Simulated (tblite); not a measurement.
## Frequency calculation, with input and output: C3H5CuF (charge +1)

The run: frequency calculation of C3H5CuF, charge +1. Method and program: GFN2-xTB harmonic vibrations, gas phase (tblite 0.8.0).

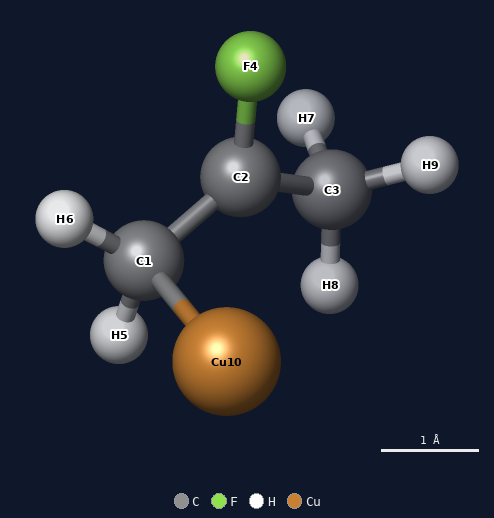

Fig. 1: The structure as given in the input (ball-and-stick view, seen at an oblique angle; atoms are numbered from 1 in the order of the input). Sticks mark near contacts. Bond lengths as drawn: C–C 1.37 to 1.47 Å, C–Cu 2.06 Å, C–F 1.32 Å and C–H 1.08 to 1.09 Å.

## Input
```
{"job": {"kind": "ir", "xc": "GFN2-xTB", "basis": "xTB"}, "charge": 1, "multiplicity": 1}
C      1.327916    -0.227769     0.501365
C      0.305477     0.301759    -0.246996
C     -1.080240    -0.173399    -0.353028
F      0.536966     1.425827    -0.906380
H      1.047748    -0.958410     1.251981
H      2.134847     0.455808     0.765815
H     -1.722107     0.546457     0.163793
H     -1.214905    -1.151959     0.093778
H     -1.414477    -0.174802    -1.389972
Cu     2.379721    -1.330770    -0.884823
```

The first line tells a small driver script what to run in tblite; the rest is the geometry in Å.

Machine: 1 CPU thread, shared host.

Launch command:
```bash
OMP_NUM_THREADS=1 python <driver script> task.json out
```

## Log
```
mode    cm-1     km/mol
  1      78.4      0.35
  2      96.2      4.72
  3     163.8      4.42
  4     319.3      1.70
  5     378.7      1.81
  6     453.3      7.70
  7     500.6      1.93
  8     756.2     17.42
  9     877.9    143.87
 10     916.5    155.64
 11     968.2     22.24
 12     990.0     22.12
 13     996.6     14.32
 14    1281.1    137.45
 15    1327.1     26.75
 16    1362.2    150.20
 17    1394.6     27.24
 18    1421.8     71.65
 19    1548.8    278.98
 20    2974.7     18.83
 21    2983.5     17.73
 22    3031.9     10.50
 23    3058.5      5.86
 24    3089.8      2.24
ZPE 185.239  H(298)-E 204.918  G(298)-E 103.388 kJ/mol  S 340.53 J/(mol K)
```

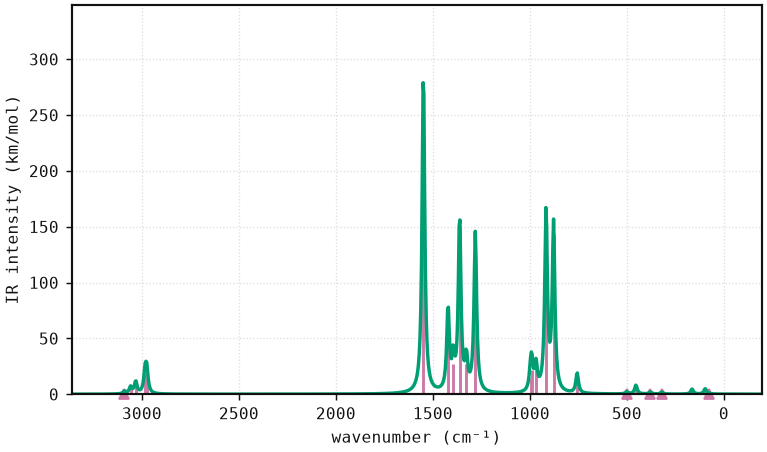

Fig. 2: Harmonic infrared spectrum, unscaled: sticks (degenerate modes added up, dark ones marked on the axis) with a Lorentzian envelope of 16 cm⁻¹ full width, scaled to the tallest stick. 24 modes from 78 to 3090 cm⁻¹, none imaginary. The strongest line is at 1549 cm⁻¹ (279 km/mol).

## Key numbers

- outcome: converged
- total energy: −466.0119 eV
- zero-point energy: 44.2730 kcal/mol
- peak memory: 0.39 GiB

Run time: a run of the GFN2-xTB harmonic vibrations calculation behind this (10 atoms in its input) needed 0.25 s of wall time on one thread of Arm Neoverse V1. The machine was shared, so the time is rough.
